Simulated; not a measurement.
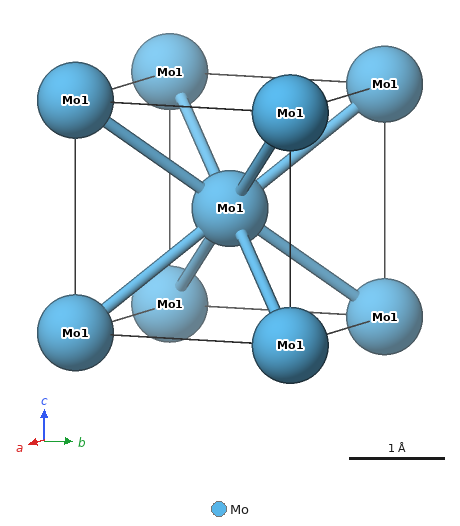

*The structure as given in the input (ball-and-stick view of the cell 2 times as large as that of the calculation, set on its symmetry axes, seen slightly off an axis; atoms are numbered from 1 in the order of the input). An atom can appear more than once, as a periodic image.*

Near neighbours in the periodic cell (some may lie outside the picture): Mo has 8 Mo at 2.14 Å.

**Single-point calculation, with input and output: Mo**

System: Mo (1 atom in the cell).
Method: DFT, LDA, plane waves, PAW.

The input:
```yaml
crystal:
  lattice:
    - [-1.2349679494, 1.2349679494, 1.2349679494]
    - [1.2349679494, -1.2349679494, 1.2349679494]
    - [1.2349679494, 1.2349679494, -1.2349679494]
  atoms:
    - { symbol: Mo, position: [0.0, 0.0, 0.0], spin: 2.0 }
kpoints:
  mp_grid: { grid: [17, 17, 17] }
scf:
  occupations: { method: fermi_dirac, width: 0.08 }
  max_iter: 80
hamiltonian:
  xc: lda
  pseudopotentials: { kind: paw }
output:
  forces: true
  stress: true
  eigenvalues: true
  populations: true
```

Run on 1 thread of Arm Neoverse V2, 24 GiB of memory available, shared host.

Launched with:
```bash
dft run input.yaml --threads 1 --pin off --max-ram 2048MiB --backend cpu --events-out ev --progress --plain --runs-dir out
```

Log:
```
Error: inconsistent input (magnetization.spin_polarized): false but per-atom `spin:`, `per_species`, `initial_magnetization`, `magnetic_field`, or `spin_locking` is set
```

Outcome:

- outcome: refused by the program
- space group (tolerance 0.01 Å): Im-3m (229)

Diagnosis:

The input was spoiled on purpose: a moment without spin polarisation (`magnetization` and `crystal.atoms[0].spin`). The program refused the input: “inconsistent input (magnetization.spin_polarized): false but per-atom `spin:`, `per_species`, `initial_magnetization`, `magnetic_field`, or `spin_locking` is set”

Cost: the run behind this lasted 0.02 s of wall time on one thread of Arm Neoverse V2. The machine was shared with other jobs. The program was a development build.
